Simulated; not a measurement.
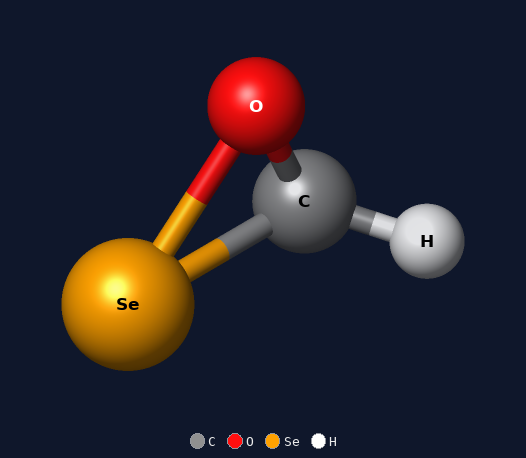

Charge 0, doublet. Geometry: atoms displaced at random (about 0.05 Å) from a stationary point of GFN2-xTB. Program: an electronic-structure code.

At this fixed geometry, give dipole (D) at these levels: PBE-D4/def2-TZVPP; PBE0-D4/def2-TZVPP; UHF-CCSD(T) (frozen core)/def2-TZVPP; r2SCAN-D4/def2-TZVPP; ωB97M-V/def2-TZVPP; ωB97X-V/def2-TZVPP.

| level | dipole (D) |
| --- | --- |
| PBE-D4/def2-TZVPP | 1.25 |
| PBE0-D4/def2-TZVPP | 1.39 |
| UHF-CCSD(T) (frozen core)/def2-TZVPP | 1.39 |
| r2SCAN-D4/def2-TZVPP | 1.32 |
| ωB97M-V/def2-TZVPP | 1.43 |
| ωB97X-V/def2-TZVPP | 1.44 |

Timing: 6 timed runs behind this (inputs of 4 atoms) took 2.3 s to 5.3 min of wall time each (median 8 s), on 4 threads (processor not recorded). The program was a development build.
